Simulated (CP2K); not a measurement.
# InPH6 (SMILES [PH3+][InH3-]): PM3

Aim: the vertical ionisation energy of InPH6 at PM3, from 2 runs. 

The calculation is run with CP2K 2026.2.

3 further runs of the same task are left out: 1 that didn't finish, 2 set aside as unsound or not needed. Runs told in other sessions of the task aren't counted.

**1. The molecule**

The species is InPH6 (8 atoms), meant as a singlet with charge 0. SMILES: `[PH3+][InH3-]`. The coordinates come from a PBE0-D4/def2-TZVP relaxation.

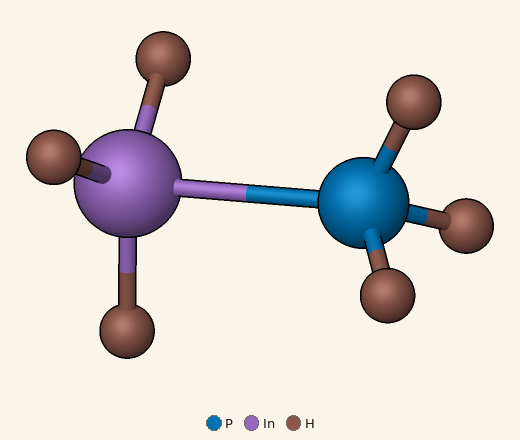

The structure, seen from a chosen angle (phosphorus blue, indium purple, hydrogen brown).

**2. A single-point energy at PM3**

run.inp reads:

```
&GLOBAL
   PROJECT_NAME run
   RUN_TYPE ENERGY
   PRINT_LEVEL MEDIUM
&END GLOBAL
&FORCE_EVAL
   METHOD Quickstep
   &DFT
      &QS
         METHOD PM3
         EPS_DEFAULT 1.0E-10
         &SE
            &COULOMB
               CUTOFF [angstrom] 50
               RC_RANGE [angstrom] 0
            &END COULOMB
            &EXCHANGE
               CUTOFF [angstrom] 50
               RC_RANGE [angstrom] 0
            &END EXCHANGE
         &END SE
      &END QS
      &POISSON
         PERIODIC NONE
         POISSON_SOLVER ANALYTIC
      &END POISSON
      &SCF
         SCF_GUESS ATOMIC
         EPS_SCF 1.0E-07
         MAX_SCF 50
         &OT
            MINIMIZER DIIS
            PRECONDITIONER FULL_ALL
         &END OT
         &OUTER_SCF
            EPS_SCF 1.0E-07
            MAX_SCF 5
         &END OUTER_SCF
      &END SCF
      &PRINT
         &MOMENTS
            PERIODIC F
            REFERENCE COM
            MAX_MOMENT 1
         &END MOMENTS
         &MO_CUBES
            NLUMO 3
            NHOMO -1
            WRITE_CUBE F
         &END MO_CUBES
         &HIRSHFELD OFF
         &END HIRSHFELD
      &END PRINT
   &END DFT
   &SUBSYS
      &CELL
         ABC 20.4 18.9 20.2
         PERIODIC NONE
      &END CELL
      &COORD
         P      9.417400     9.746600     9.048500
         In    10.832700     9.584100    11.437900
         H      8.013200     9.606800     9.053300
         H      9.691800     8.828300     8.013000
         H      9.483900    10.924500     8.274300
         H     10.034000    10.924800    12.187000
         H     12.386800     9.824700    10.714000
         H     10.318100     7.975200    11.816900
      &END COORD
   &END SUBSYS
&END FORCE_EVAL
```

On the command line:

```sh
$ OMP_NUM_THREADS=1 cp2k.psmp run.inp > run.out
```

Standard output, shortened:

```text
CP2K| version string:                                       CP2K version 2026.2
[...]
 GLOBAL| Method name                                                        CP2K
[...]
 GLOBAL| Run type                                                         ENERGY
[...]
                             - Atoms:                                          8
[...]
                             - Spherical basis functions:                     14
[...]
 Number of electrons:                                                         14
[...]
     1 OT DIIS     0.15E+00    0.0     0.37691976        -7.6995967750 -7.70E+00
[...]
     7 OT DIIS     0.15E+00    0.0     0.00000005        -9.8471055239 -6.34E-13
  *** SCF run converged in     7 steps ***
  Core-core repulsion energy [eV]:                            389.70317760933983
  Core Hamiltonian energy [eV]:                              -338.46630948889344
  Two-electron integral energy [eV]:                         -638.38047281621698
  Electronic energy [eV]:                                    -657.65654589700193
  Total energy [eV]:                                         -267.95336828766216
  Atomic reference energy [eV]:                               267.72242822478046
  Heat of formation [kcal/mol]:                                -5.32560478833198
[...]
 SE_DIPOLE| Moment [Debye]          3.76928939      -0.43331688       6.35988804
 SE_DIPOLE| Derivative [a.u.]       0.00000000       0.00000000       0.00000000
 *** WARNING in qs_scf_post_se.F:140 :: Printing of MO cube files not ***
 *** implemented for Semi-Empirical method.                           ***
 ENERGY| Total FORCE_EVAL ( QS ) energy [hartree]             -9.847105523929523
[...]
```

It took 1.6 s on 1 thread of Intel Xeon Platinum 8259CL at 2.50GHz (Skylake/Cascade Lake), shared host; peak memory 0.26 GiB.

**3. The doublet cation, same level**

qs.inp reads:

```
&force_eval
  method Quickstep
  &dft
    charge 1
    multiplicity 2
    spin_polarized T
    # Quickstep
    &qs
      method PM3
      eps_default 1.0E-10
      &se
        &coulomb
          cutoff [angstrom] 50
          rc_range [angstrom] 0
        &end coulomb
        &exchange
          cutoff [angstrom] 50
          rc_range [angstrom] 0
        &end exchange
      &end se
    &end qs
    # no periodic images
    &poisson
      periodic NONE
      poisson_solver ANALYTIC
    &end poisson
    &scf
      scf_guess ATOMIC
      eps_scf 1.0E-07
      max_scf 50
      &ot
        minimizer DIIS
        preconditioner FULL_ALL
      &end ot
      &outer_scf
        eps_scf 1.0E-07
        max_scf 5
      &end outer_scf
    &end scf
    # extra output
    &print
      &moments
        periodic F
        reference COM
        max_moment 1
      &end moments
      &mo_cubes
        nlumo 3
        nhomo -1
        write_cube F
      &end mo_cubes
      &hirshfeld OFF
      &end hirshfeld
    &end print
  &end dft
  # atoms, cell and kinds
  &subsys
    # box in angstrom
    &cell
      abc 20.4 18.9 20.2
      periodic NONE
    &end cell
    &coord
      P      9.417400     9.746600     9.048500
      In    10.832700     9.584100    11.437900
      H      8.013200     9.606800     9.053300
      H      9.691800     8.828300     8.013000
      H      9.483900    10.924500     8.274300
      H     10.034000    10.924800    12.187000
      H     12.386800     9.824700    10.714000
      H     10.318100     7.975200    11.816900
    &end coord
  &end subsys
&end force_eval

&global
  project qs
  run_type ENERGY
  print_level MEDIUM
&end global
```

On the command line:

```sh
$ OMP_NUM_THREADS=1 cp2k.psmp -i qs.inp -o qs.out
```

Standard output, shortened:

```text
CP2K| version string:                                       CP2K version 2026.2
[...]
 GLOBAL| Method name                                                        CP2K
[...]
 GLOBAL| Run type                                                         ENERGY
[...]
                             - Atoms:                                          8
[...]
                             - Spherical basis functions:                     14
[...]
 Number of electrons:                                                          7
[...]
     1 OT DIIS     0.15E+00    0.1     0.23092044        -7.2874969394 -7.29E+00
[...]
    16 OT DIIS     0.15E+00    0.0     0.00000009        -9.4526130267 -2.16E-12
  *** SCF run converged in    16 steps ***
  Core-core repulsion energy [eV]:                            389.70317760933983
  Core Hamiltonian energy [eV]:                              -311.08430425851543
  Two-electron integral energy [eV]:                         -671.67510973812102
  Electronic energy [eV]:                                    -646.92185912757600
  Total energy [eV]:                                         -257.21868151823617
  Atomic reference energy [eV]:                               267.72242822478046
  Heat of formation [kcal/mol]:                               242.22217253163328
[...]
 SE_DIPOLE| Moment [Debye]          5.42194005      -0.62562263       9.15201075
 SE_DIPOLE| Derivative [a.u.]       0.00000000       0.00000000       0.00000000
 *** WARNING in qs_scf_post_se.F:140 :: Printing of MO cube files not ***
 *** implemented for Semi-Empirical method.                           ***
 ENERGY| Total FORCE_EVAL ( QS ) energy [hartree]             -9.452613026744762
[...]
```

It took 3.9 s on 1 thread of Intel Xeon Platinum 8259CL at 2.50GHz (Skylake/Cascade Lake), shared host; peak memory 0.26 GiB.

**4. Outcome**

Level: PM3.

| quantity | value |
| --- | --- |
| singlet InPH6: total energy | -9.84711 Eh |
| singlet InPH6: dipole moment | 7.41 D |
| singlet InPH6: heat of formation | -5.3 kcal/mol |
| doublet cation: total energy | -9.45261 Eh |
| doublet cation: heat of formation | 242.2 kcal/mol |
| vertical ionisation energy (to the doublet cation) | 10.735 eV |

What this shows: The vertical ionisation energy comes to 10.73 eV (1036 kJ/mol).
